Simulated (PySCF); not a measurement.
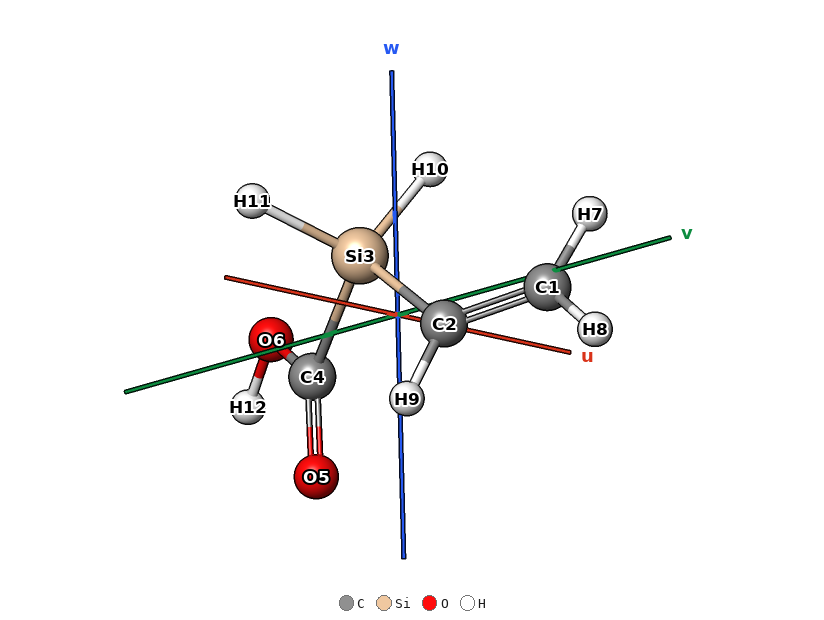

The lines u, v and w are the principal axes of the static dipole polarisability. Computed geometry: PBE0-D3(BJ)/def2-SVP optimisation. No frequency run is at hand to confirm it as a minimum. Method: PBE0/def2-TZVPD (PySCF 2.14.0).

Along which axis is the molecule most polarisable, and along which least?

Answer. Most along v (close to the long direction C1···O6), least along u.

Give the three principal values.

Answer. u 57.9, v 93.1, w 70.1 bohr³; mean 73.7, anisotropy 30.9 bohr³.

Time and hardware: the TDDFT PBE0/def2-TZVPD run behind this (12 atoms in its input) took 61 s (wall time) on one thread of Arm Neoverse V1, with a peak memory of 1.1 GiB. The host was shared with other jobs.
